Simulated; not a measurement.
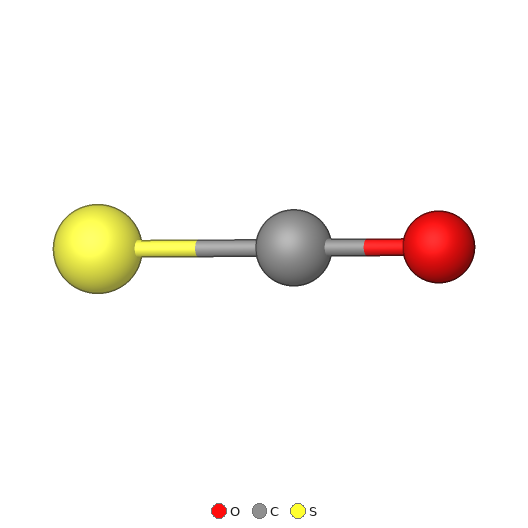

Computed geometry: PBE0-D4/def2-TZVP optimisation. No frequency run is at hand to confirm it as a minimum. Level of theory: RKS PBE0-D4/def2-TZVPPD.

Question: Estimate the HOMO energy (Kohn–Sham orbital).

Answer: −8.69 eV.

Question: Give the HOMO–LUMO gap at this level.

Answer: 7.76 eV.

The PBE0-D4/def2-TZVPPD run behind this (3 atoms in its input) took 1 s of wall time on 4 threads of Arm Neoverse N1. The host was shared, so the time is rough. The program was a development build.
